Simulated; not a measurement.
## Molecular dynamics, with input and output: Si₅H₁₂O₄ (part 1 of 2)

System: Si₅H₁₂O₄.
Method: RHF/STO-3G.

It belongs to a series of runs on one base structure; here: dynamics from the start. Figures and captions count atoms from 1; the log counts them from 0 in places.

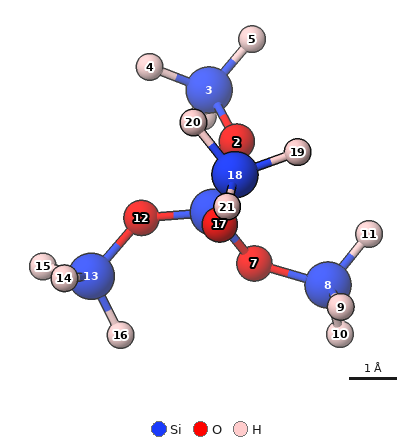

*The input geometry (ball-and-stick view, seen at a tilt; atoms are numbered from 1 in the order of the input).*

Bond lengths as drawn: H–Si 1.42 to 1.43 Å and O–Si 1.62 to 1.65 Å.

## Summary

| quantity | value |
| --- | --- |
| outcome | finished |
| mean temperature over the second half | 869 K |
| trajectory | 100 steps, 25 fs |
| ensemble | nve_milne |
| temperature in the input | 1500.0 K |
| time step | 0.25 fs |
| potential energy (last step) | −47091.1512 eV |
| mean-field energy (last step) | −47091.1512 eV |
| largest force (length of the vector) (last step) | 3.519 eV/Å |
| hardware | 1 thread of Intel Xeon (Sapphire Rapids), 32 GiB of memory available, shared host |
| wall time | 7.3 min |
| peak memory | 0.24 GiB |

So short a trajectory is not equilibrated.

## The input
```yaml
crystal:
  periodic: [false, false, false]
  atoms:
    - { symbol: Si, position_ang: [-0.635318, -0.516715, 0.176928] }
    - { symbol: O, position_ang: [-0.539672, -0.847333, 1.759691] }
    - { symbol: Si, position_ang: [-0.878597, 0.120013, 3.051856] }
    - { symbol: H, position_ang: [-2.280215, 0.345818, 3.170251] }
    - { symbol: H, position_ang: [-0.417335, -0.540547, 4.224956] }
    - { symbol: H, position_ang: [-0.221442, 1.379567, 2.941026] }
    - { symbol: O, position_ang: [0.799201, -0.094342, -0.433768] }
    - { symbol: Si, position_ang: [2.178238, -0.961143, -0.668611] }
    - { symbol: H, position_ang: [1.943816, -2.092282, -1.503086] }
    - { symbol: H, position_ang: [3.137377, -0.113863, -1.290188] }
    - { symbol: H, position_ang: [2.702154, -1.42654, 0.572636] }
    - { symbol: O, position_ang: [-1.652728, 0.724911, -0.010905] }
    - { symbol: Si, position_ang: [-2.217769, 1.45634, -1.374614] }
    - { symbol: H, position_ang: [-3.281012, 0.696439, -1.94286] }
    - { symbol: H, position_ang: [-2.706991, 2.744734, -1.020484] }
    - { symbol: H, position_ang: [-1.194202, 1.597907, -2.355886] }
    - { symbol: O, position_ang: [-1.168718, -1.844449, -0.580619] }
    - { symbol: Si, position_ang: [-1.780935, -3.238647, 0.049545] }
    - { symbol: H, position_ang: [-0.77261, -3.975838, 0.735242] }
    - { symbol: H, position_ang: [-2.845562, -2.973019, 0.958955] }
    - { symbol: H, position_ang: [-2.278281, -4.026411, -1.026066] }
basis:
  gaussian: { orbitals: STO-3G }
hamiltonian:
  xc: hf
md:
  timestep: 0.25
  n_steps: 100
  ensemble: nve_milne
  temperature: 1500.0
  initial_velocities: maxwell_boltzmann
  seed: 582007
  masses: [{ species: H, mass: 2.014 }]
```

Command:
```bash
dft run input.yaml --threads 1 --pin off --max-ram 2048MiB --backend cpu --events-out ev --progress --plain --runs-dir out
```

## Output
```
Engine: dft, x86_64-unknown-linux-gnu
Functional definition: HF
  exchange = exact_x
  correlation = 0
1068 factors; integrals over basis functions are off by at most 9.9e-6 eV
mean field evaluation 1: about -47087.9844 eV, gradient 3.6e1 eV
mean field evaluation 2: about -47088.1313 eV, gradient 3.6e1 eV
mean field evaluation 4: about -47092.5749 eV, gradient 1.6e0 eV
mean field evaluation 8: about -47092.5873 eV, gradient 2.3e-4 eV
mean field -47092.58727917 eV, -1730.6206620074 hartree, gradient 1.7e-5 eV, S^2 0.000000; 0 other end points of the search recorded, 0 dependent functions left out
the calculation of the forces begins
reference -47092.58727917 eV, -1730.6206620074 hartree; 57, 57 occupied and 20, 20 virtual orbitals, 1068 factors
md step     0: t =     0.00 fs  T =  1500.0 K  F+E_penalty+E_count = -47092.58727917 eV  E_kin = 3.683910 eV  conserved = -47088.90336920 eV  (24 SCF iters)
these checks for a lower state are left out or cut short: starts, cluster_reference, orbital_swaps, neighbouring_geometries, increment
1068 factors; integrals over basis functions are off by at most 9.9e-6 eV
mean field evaluation 16: about -47092.5771 eV, gradient 6.7e-6 eV
mean field -47092.57714285 eV, -1730.6202895046 hartree, gradient 6.7e-6 eV, S^2 0.000000; 0 other end points of the search recorded, 0 dependent functions left out
the calculation of the forces begins
reference -47092.57714285 eV, -1730.6202895046 hartree; 57, 57 occupied and 20, 20 virtual orbitals, 1068 factors
md step     1: t =     0.25 fs  T =  1495.9 K  F+E_penalty+E_count = -47092.57714285 eV  E_kin = 3.673758 eV  conserved = -47088.90338475 eV  (24 SCF iters)
[... from here on the SCF iterations and repeated set-up lines of each step are left out, up to the last step ...]
md step     2: t =     0.50 fs  T =  1483.5 K  F+E_penalty+E_count = -47092.54675525 eV  E_kin = 3.643403 eV  conserved = -47088.90335212 eV  (24 SCF iters)
md step     3: t =     0.75 fs  T =  1463.1 K  F+E_penalty+E_count = -47092.49657832 eV  E_kin = 3.593218 eV  conserved = -47088.90336079 eV  (24 SCF iters)
md step     4: t =     1.00 fs  T =  1435.0 K  F+E_penalty+E_count = -47092.42766351 eV  E_kin = 3.524309 eV  conserved = -47088.90335427 eV  (24 SCF iters)
md step     5: t =     1.25 fs  T =  1400.0 K  F+E_penalty+E_count = -47092.34164551 eV  E_kin = 3.438293 eV  conserved = -47088.90335221 eV  (24 SCF iters)
md step     6: t =     1.50 fs  T =  1358.9 K  F+E_penalty+E_count = -47092.24071195 eV  E_kin = 3.337351 eV  conserved = -47088.90336103 eV  (24 SCF iters)
md step     7: t =     1.75 fs  T =  1312.8 K  F+E_penalty+E_count = -47092.12753915 eV  E_kin = 3.224184 eV  conserved = -47088.90335552 eV  (24 SCF iters)
md step     8: t =     2.00 fs  T =  1263.0 K  F+E_penalty+E_count = -47092.00520409 eV  E_kin = 3.101850 eV  conserved = -47088.90335400 eV  (24 SCF iters)
md step     9: t =     2.25 fs  T =  1210.8 K  F+E_penalty+E_count = -47091.87706474 eV  E_kin = 2.973704 eV  conserved = -47088.90336099 eV  (24 SCF iters)
md step    10: t =     2.50 fs  T =  1157.7 K  F+E_penalty+E_count = -47091.74661353 eV  E_kin = 2.843257 eV  conserved = -47088.90335683 eV  (24 SCF iters)
md step    11: t =     2.75 fs  T =  1105.1 K  F+E_penalty+E_count = -47091.61732332 eV  E_kin = 2.713967 eV  conserved = -47088.90335680 eV  (24 SCF iters)
md step    12: t =     3.00 fs  T =  1054.2 K  F+E_penalty+E_count = -47091.49247698 eV  E_kin = 2.589116 eV  conserved = -47088.90336118 eV  (24 SCF iters)
md step    13: t =     3.25 fs  T =  1006.4 K  F+E_penalty+E_count = -47091.37501230 eV  E_kin = 2.471653 eV  conserved = -47088.90335916 eV  (24 SCF iters)
md step    14: t =     3.50 fs  T =   962.6 K  F+E_penalty+E_count = -47091.26738379 eV  E_kin = 2.364025 eV  conserved = -47088.90335857 eV  (24 SCF iters)
md step    15: t =     3.75 fs  T =   923.5 K  F+E_penalty+E_count = -47091.17145589 eV  E_kin = 2.268096 eV  conserved = -47088.90335951 eV  (24 SCF iters)
md step    16: t =     4.00 fs  T =   889.7 K  F+E_penalty+E_count = -47091.08843440 eV  E_kin = 2.185075 eV  conserved = -47088.90335952 eV  (24 SCF iters)
md step    17: t =     4.25 fs  T =   861.4 K  F+E_penalty+E_count = -47091.01884850 eV  E_kin = 2.115489 eV  conserved = -47088.90335936 eV  (24 SCF iters)
md step    18: t =     4.50 fs  T =   838.5 K  F+E_penalty+E_count = -47090.96257700 eV  E_kin = 2.059219 eV  conserved = -47088.90335777 eV  (24 SCF iters)
md step    19: t =     4.75 fs  T =   820.7 K  F+E_penalty+E_count = -47090.91890914 eV  E_kin = 2.015550 eV  conserved = -47088.90335955 eV  (42 SCF iters)
md step    20: t =     5.00 fs  T =   807.5 K  F+E_penalty+E_count = -47090.88665167 eV  E_kin = 1.983292 eV  conserved = -47088.90335985 eV  (25 SCF iters)
md step    21: t =     5.25 fs  T =   798.4 K  F+E_penalty+E_count = -47090.86424450 eV  E_kin = 1.960889 eV  conserved = -47088.90335514 eV  (25 SCF iters)
md step    22: t =     5.50 fs  T =   792.6 K  F+E_penalty+E_count = -47090.84988847 eV  E_kin = 1.946529 eV  conserved = -47088.90335940 eV  (25 SCF iters)
md step    23: t =     5.75 fs  T =   789.2 K  F+E_penalty+E_count = -47090.84167714 eV  E_kin = 1.938317 eV  conserved = -47088.90336044 eV  (25 SCF iters)
md step    24: t =     6.00 fs  T =   787.6 K  F+E_penalty+E_count = -47090.83770921 eV  E_kin = 1.934356 eV  conserved = -47088.90335345 eV  (25 SCF iters)
md step    25: t =     6.25 fs  T =   787.0 K  F+E_penalty+E_count = -47090.83618446 eV  E_kin = 1.932825 eV  conserved = -47088.90335948 eV  (25 SCF iters)
md step    26: t =     6.50 fs  T =   786.7 K  F+E_penalty+E_count = -47090.83548168 eV  E_kin = 1.932121 eV  conserved = -47088.90336069 eV  (25 SCF iters)
md step    27: t =     6.75 fs  T =   786.2 K  F+E_penalty+E_count = -47090.83420824 eV  E_kin = 1.930857 eV  conserved = -47088.90335144 eV  (26 SCF iters)
md step    28: t =     7.00 fs  T =   785.0 K  F+E_penalty+E_count = -47090.83123272 eV  E_kin = 1.927873 eV  conserved = -47088.90335952 eV  (25 SCF iters)
md step    29: t =     7.25 fs  T =   782.7 K  F+E_penalty+E_count = -47090.82569323 eV  E_kin = 1.922332 eV  conserved = -47088.90336102 eV  (26 SCF iters)
md step    30: t =     7.50 fs  T =   779.2 K  F+E_penalty+E_count = -47090.81700068 eV  E_kin = 1.913649 eV  conserved = -47088.90335145 eV  (25 SCF iters)
md step    31: t =     7.75 fs  T =   774.2 K  F+E_penalty+E_count = -47090.80482275 eV  E_kin = 1.901463 eV  conserved = -47088.90335994 eV  (26 SCF iters)
md step    32: t =     8.00 fs  T =   767.8 K  F+E_penalty+E_count = -47090.78906528 eV  E_kin = 1.885703 eV  conserved = -47088.90336185 eV  (26 SCF iters)
md step    33: t =     8.25 fs  T =   760.0 K  F+E_penalty+E_count = -47090.76984956 eV  E_kin = 1.866498 eV  conserved = -47088.90335204 eV  (25 SCF iters)
md step    34: t =     8.50 fs  T =   750.9 K  F+E_penalty+E_count = -47090.74748959 eV  E_kin = 1.844128 eV  conserved = -47088.90336113 eV  (25 SCF iters)
md step    35: t =     8.75 fs  T =   740.7 K  F+E_penalty+E_count = -47090.72246396 eV  E_kin = 1.819101 eV  conserved = -47088.90336341 eV  (25 SCF iters)
md step    36: t =     9.00 fs  T =   729.7 K  F+E_penalty+E_count = -47090.69539438 eV  E_kin = 1.792040 eV  conserved = -47088.90335403 eV  (26 SCF iters)
md step    37: t =     9.25 fs  T =   718.1 K  F+E_penalty+E_count = -47090.66702463 eV  E_kin = 1.763663 eV  conserved = -47088.90336123 eV  (26 SCF iters)
md step    38: t =     9.50 fs  T =   706.4 K  F+E_penalty+E_count = -47090.63819655 eV  E_kin = 1.734834 eV  conserved = -47088.90336252 eV  (25 SCF iters)
md step    39: t =     9.75 fs  T =   694.8 K  F+E_penalty+E_count = -47090.60982618 eV  E_kin = 1.706471 eV  conserved = -47088.90335538 eV  (25 SCF iters)
md step    40: t =    10.00 fs  T =   683.9 K  F+E_penalty+E_count = -47090.58287966 eV  E_kin = 1.679518 eV  conserved = -47088.90336174 eV  (26 SCF iters)
md step    41: t =    10.25 fs  T =   673.9 K  F+E_penalty+E_count = -47090.55835293 eV  E_kin = 1.654990 eV  conserved = -47088.90336280 eV  (25 SCF iters)
md step    42: t =    10.50 fs  T =   665.3 K  F+E_penalty+E_count = -47090.53723954 eV  E_kin = 1.633883 eV  conserved = -47088.90335623 eV  (25 SCF iters)
md step    43: t =    10.75 fs  T =   658.5 K  F+E_penalty+E_count = -47090.52050752 eV  E_kin = 1.617146 eV  conserved = -47088.90336145 eV  (25 SCF iters)
md step    44: t =    11.00 fs  T =   653.8 K  F+E_penalty+E_count = -47090.50906637 eV  E_kin = 1.605704 eV  conserved = -47088.90336219 eV  (26 SCF iters)
md step    45: t =    11.25 fs  T =   651.6 K  F+E_penalty+E_count = -47090.50373865 eV  E_kin = 1.600381 eV  conserved = -47088.90335768 eV  (25 SCF iters)
md step    46: t =    11.50 fs  T =   652.2 K  F+E_penalty+E_count = -47090.50523418 eV  E_kin = 1.601873 eV  conserved = -47088.90336123 eV  (25 SCF iters)
md step    47: t =    11.75 fs  T =   655.9 K  F+E_penalty+E_count = -47090.51411846 eV  E_kin = 1.610757 eV  conserved = -47088.90336165 eV  (25 SCF iters)
md step    48: t =    12.00 fs  T =   662.7 K  F+E_penalty+E_count = -47090.53079059 eV  E_kin = 1.627431 eV  conserved = -47088.90335947 eV  (26 SCF iters)
md step    49: t =    12.25 fs  T =   672.7 K  F+E_penalty+E_count = -47090.55546513 eV  E_kin = 1.652105 eV  conserved = -47088.90336036 eV  (25 SCF iters)
md step    50: t =    12.50 fs  T =   686.0 K  F+E_penalty+E_count = -47090.58815239 eV  E_kin = 1.684792 eV  conserved = -47088.90336013 eV  (25 SCF iters)
md step    51: t =    12.75 fs  T =   702.5 K  F+E_penalty+E_count = -47090.62864638 eV  E_kin = 1.725286 eV  conserved = -47088.90336052 eV  (25 SCF iters)
md step    52: t =    13.00 fs  T =   722.0 K  F+E_penalty+E_count = -47090.67652051 eV  E_kin = 1.773161 eV  conserved = -47088.90335967 eV  (25 SCF iters)
md step    53: t =    13.25 fs  T =   744.2 K  F+E_penalty+E_count = -47090.73111902 eV  E_kin = 1.827760 eV  conserved = -47088.90335921 eV  (42 SCF iters)
md step    54: t =    13.50 fs  T =   768.8 K  F+E_penalty+E_count = -47090.79155914 eV  E_kin = 1.888198 eV  conserved = -47088.90336155 eV  (25 SCF iters)
md step    55: t =    13.75 fs  T =   795.4 K  F+E_penalty+E_count = -47090.85674047 eV  E_kin = 1.953382 eV  conserved = -47088.90335841 eV  (25 SCF iters)
md step    56: t =    14.00 fs  T =   823.3 K  F+E_penalty+E_count = -47090.92534660 eV  E_kin = 2.021989 eV  conserved = -47088.90335722 eV  (25 SCF iters)
md step    57: t =    14.25 fs  T =   852.0 K  F+E_penalty+E_count = -47090.99586782 eV  E_kin = 2.092506 eV  conserved = -47088.90336202 eV  (25 SCF iters)
md step    58: t =    14.50 fs  T =   880.8 K  F+E_penalty+E_count = -47091.06662750 eV  E_kin = 2.163270 eV  conserved = -47088.90335765 eV  (25 SCF iters)
md step    59: t =    14.75 fs  T =   909.0 K  F+E_penalty+E_count = -47091.13580886 eV  E_kin = 2.232452 eV  conserved = -47088.90335656 eV  (26 SCF iters)
md step    60: t =    15.00 fs  T =   935.7 K  F+E_penalty+E_count = -47091.20150908 eV  E_kin = 2.298145 eV  conserved = -47088.90336389 eV  (25 SCF iters)
md step    61: t =    15.25 fs  T =   960.3 K  F+E_penalty+E_count = -47091.26179561 eV  E_kin = 2.358439 eV  conserved = -47088.90335698 eV  (26 SCF iters)
md step    62: t =    15.50 fs  T =   981.9 K  F+E_penalty+E_count = -47091.31477290 eV  E_kin = 2.411417 eV  conserved = -47088.90335601 eV  (25 SCF iters)
md step    63: t =    15.75 fs  T =   999.7 K  F+E_penalty+E_count = -47091.35866276 eV  E_kin = 2.455297 eV  conserved = -47088.90336545 eV  (25 SCF iters)
md step    64: t =    16.00 fs  T =  1013.3 K  F+E_penalty+E_count = -47091.39188920 eV  E_kin = 2.488532 eV  conserved = -47088.90335769 eV  (25 SCF iters)
md step    65: t =    16.25 fs  T =  1021.9 K  F+E_penalty+E_count = -47091.41316292 eV  E_kin = 2.509808 eV  conserved = -47088.90335539 eV  (26 SCF iters)
md step    66: t =    16.50 fs  T =  1025.4 K  F+E_penalty+E_count = -47091.42156978 eV  E_kin = 2.518205 eV  conserved = -47088.90336505 eV  (26 SCF iters)
md step    67: t =    16.75 fs  T =  1023.3 K  F+E_penalty+E_count = -47091.41663676 eV  E_kin = 2.513280 eV  conserved = -47088.90335694 eV  (26 SCF iters)
md step    68: t =    17.00 fs  T =  1015.9 K  F+E_penalty+E_count = -47091.39839167 eV  E_kin = 2.495035 eV  conserved = -47088.90335657 eV  (26 SCF iters)
md step    69: t =    17.25 fs  T =  1003.3 K  F+E_penalty+E_count = -47091.36739816 eV  E_kin = 2.464032 eV  conserved = -47088.90336639 eV  (26 SCF iters)
md step    70: t =    17.50 fs  T =   985.9 K  F+E_penalty+E_count = -47091.32476692 eV  E_kin = 2.421408 eV  conserved = -47088.90335877 eV  (26 SCF iters)
md step    71: t =    17.75 fs  T =   964.5 K  F+E_penalty+E_count = -47091.27212970 eV  E_kin = 2.368772 eV  conserved = -47088.90335816 eV  (25 SCF iters)
md step    72: t =    18.00 fs  T =   939.9 K  F+E_penalty+E_count = -47091.21158947 eV  E_kin = 2.308222 eV  conserved = -47088.90336723 eV  (26 SCF iters)
md step    73: t =    18.25 fs  T =   913.0 K  F+E_penalty+E_count = -47091.14563283 eV  E_kin = 2.242273 eV  conserved = -47088.90335959 eV  (26 SCF iters)
md step    74: t =    18.50 fs  T =   885.1 K  F+E_penalty+E_count = -47091.07701704 eV  E_kin = 2.173658 eV  conserved = -47088.90335922 eV  (26 SCF iters)
md step    75: t =    18.75 fs  T =   857.2 K  F+E_penalty+E_count = -47091.00863127 eV  E_kin = 2.105264 eV  conserved = -47088.90336701 eV  (26 SCF iters)
md step    76: t =    19.00 fs  T =   830.6 K  F+E_penalty+E_count = -47090.94334312 eV  E_kin = 2.039982 eV  conserved = -47088.90336095 eV  (26 SCF iters)
md step    77: t =    19.25 fs  T =   806.4 K  F+E_penalty+E_count = -47090.88388709 eV  E_kin = 1.980485 eV  conserved = -47088.90340200 eV  (25 SCF iters)
md step    78: t =    19.50 fs  T =   785.5 K  F+E_penalty+E_count = -47090.83254893 eV  E_kin = 1.929142 eV  conserved = -47088.90340682 eV  (26 SCF iters)
md step    79: t =    19.75 fs  T =   768.7 K  F+E_penalty+E_count = -47090.79128122 eV  E_kin = 1.887878 eV  conserved = -47088.90340329 eV  (26 SCF iters)
md step    80: t =    20.00 fs  T =   756.6 K  F+E_penalty+E_count = -47090.76144655 eV  E_kin = 1.858044 eV  conserved = -47088.90340232 eV  (26 SCF iters)
md step    81: t =    20.25 fs  T =   749.4 K  F+E_penalty+E_count = -47090.74379887 eV  E_kin = 1.840394 eV  conserved = -47088.90340477 eV  (26 SCF iters)
md step    82: t =    20.50 fs  T =   747.2 K  F+E_penalty+E_count = -47090.73846130 eV  E_kin = 1.835058 eV  conserved = -47088.90340335 eV  (26 SCF iters)
md step    83: t =    20.75 fs  T =   749.8 K  F+E_penalty+E_count = -47090.74495967 eV  E_kin = 1.841557 eV  conserved = -47088.90340315 eV  (25 SCF iters)
md step    84: t =    21.00 fs  T =   756.9 K  F+E_penalty+E_count = -47090.76228197 eV  E_kin = 1.858879 eV  conserved = -47088.90340300 eV  (26 SCF iters)
md step    85: t =    21.25 fs  T =   767.8 K  F+E_penalty+E_count = -47090.78896977 eV  E_kin = 1.885566 eV  conserved = -47088.90340382 eV  (25 SCF iters)
md step    86: t =    21.50 fs  T =   781.7 K  F+E_penalty+E_count = -47090.82323560 eV  E_kin = 1.919832 eV  conserved = -47088.90340348 eV  (41 SCF iters)
md step    87: t =    21.75 fs  T =   797.9 K  F+E_penalty+E_count = -47090.86308105 eV  E_kin = 1.959680 eV  conserved = -47088.90340066 eV  (26 SCF iters)
md step    88: t =    22.00 fs  T =   815.6 K  F+E_penalty+E_count = -47090.90641441 eV  E_kin = 2.003011 eV  conserved = -47088.90340359 eV  (25 SCF iters)
md step    89: t =    22.25 fs  T =   833.8 K  F+E_penalty+E_count = -47090.95116404 eV  E_kin = 2.047761 eV  conserved = -47088.90340333 eV  (26 SCF iters)
md step    90: t =    22.50 fs  T =   851.8 K  F+E_penalty+E_count = -47090.99537058 eV  E_kin = 2.091972 eV  conserved = -47088.90339864 eV  (26 SCF iters)
md step    91: t =    22.75 fs  T =   868.9 K  F+E_penalty+E_count = -47091.03725937 eV  E_kin = 2.133856 eV  conserved = -47088.90340352 eV  (26 SCF iters)
md step    92: t =    23.00 fs  T =   884.3 K  F+E_penalty+E_count = -47091.07529719 eV  E_kin = 2.171895 eV  conserved = -47088.90340258 eV  (26 SCF iters)
md step    93: t =    23.25 fs  T =   897.8 K  F+E_penalty+E_count = -47091.10823033 eV  E_kin = 2.204834 eV  conserved = -47088.90339651 eV  (25 SCF iters)
md step    94: t =    23.50 fs  T =   908.7 K  F+E_penalty+E_count = -47091.13509625 eV  E_kin = 2.231693 eV  conserved = -47088.90340340 eV  (25 SCF iters)
md step    95: t =    23.75 fs  T =   916.9 K  F+E_penalty+E_count = -47091.15523068 eV  E_kin = 2.251827 eV  conserved = -47088.90340327 eV  (26 SCF iters)
md step    96: t =    24.00 fs  T =   922.2 K  F+E_penalty+E_count = -47091.16826307 eV  E_kin = 2.264867 eV  conserved = -47088.90339576 eV  (26 SCF iters)
md step    97: t =    24.25 fs  T =   924.6 K  F+E_penalty+E_count = -47091.17409960 eV  E_kin = 2.270697 eV  conserved = -47088.90340231 eV  (25 SCF iters)
md step    98: t =    24.50 fs  T =   924.1 K  F+E_penalty+E_count = -47091.17290105 eV  E_kin = 2.269499 eV  conserved = -47088.90340243 eV  (25 SCF iters)
md step    99: t =    24.75 fs  T =   920.9 K  F+E_penalty+E_count = -47091.16505763 eV  E_kin = 2.261663 eV  conserved = -47088.90339489 eV  (26 SCF iters)
these checks for a lower state are left out or cut short: starts, cluster_reference, orbital_swaps, neighbouring_geometries, increment
1069 factors; integrals over basis functions are off by at most 2.1e-5 eV
mean field -47091.15116397 eV, -1730.5678857473 hartree, gradient 7.7e-6 eV, S^2 0.000000; 0 other end points of the search recorded, 0 dependent functions left out
the calculation of the forces begins
reference -47091.15116397 eV, -1730.5678857473 hartree; 57, 57 occupied and 20, 20 virtual orbitals, 1069 factors
1069 factors; integrals over basis functions are off by at most 2.1e-5 eV
mean field -47091.15116397 eV, -1730.5678857473 hartree, gradient 7.6e-6 eV, S^2 0.000000; 1 other end points of the search recorded, 0 dependent functions left out
the calculation of the forces begins
reference -47091.15116397 eV, -1730.5678857473 hartree; 57, 57 occupied and 20, 20 virtual orbitals, 1069 factors
md step   100: t =    25.00 fs  T =   915.2 K  F+E_penalty+E_count = -47091.15116397 eV  E_kin = 2.247762 eV  conserved = -47088.90340180 eV  (41 SCF iters)
```
